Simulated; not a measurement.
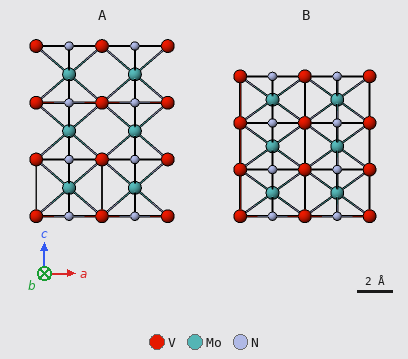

Two geometries of solid VMoN₂ (a generated structure, set up in P4/mmm) (coarse preliminary run), drawn at one scale. One is the start of a relaxation, the other its converged end. Style: ball-and-stick. Shown: the cell of the calculation, repeated 2 × 1 × 3 with one cell outlined, along the b axis.

These are results of DFT PBE, scalar-relativistic, plane waves, PAW, not measurements. Set-up: plane-wave cutoff 420 eV; k-point mesh 4 × 4 × 6; occupations gaussian; smearing width 0.1 eV; collinear spin; cell and atoms relaxed; force threshold 0.04 eV/Å; at most 70 steps.

Which one is relaxed?

Answer. Structure B is the relaxed one. After 6 accepted moves (8 points after the start) the energy has fallen by 1.721 eV per cell of the calculation. All forces vanish by symmetry, so only the cell relaxes. Pressure: −23.79 GPa at the start and 0.09 GPa at the end. The SCF was repeated twice at an unchanged geometry on a basis and grid sized afresh for the cell, which shifted the energy by 9.2 meV per cell of the calculation at most. No atom moves by more than 0.005 Å relative to the cell. The drawn cell changes as follows: a = b 3.864 → 3.799 Å (−1.7 %), c 3.331 → 2.738 Å (−17.8 %); the volume changes by −20.6 %. Some distances before and after: V–V 3.331 → 2.738 Å, Mo–Mo 3.331 → 2.738 Å, Mo–N 2.551 → 2.341 Å, Mo–V 3.200 → 3.015 Å. Among the angles between lasting bonds that change: Mo–N–Mo 98.5° → 108.4°, Mo–N–Mo 81.5° → 71.6°. The space group stays P4/mmm (No. 123). The program noted that the starting moments weren't kept. The run may lie on a higher electronic state than the lowest, so the end point isn't shown to be the ground-state structure. Cost: 2.1 min on 1 thread of Intel(R) Xeon(R) Processor @ 2.50GHz (Skylake/Cascade Lake) (shared host), peak memory 0.39 GiB.

Limits of the set-up: the k-point mesh is coarse for a cell with partly filled bands.
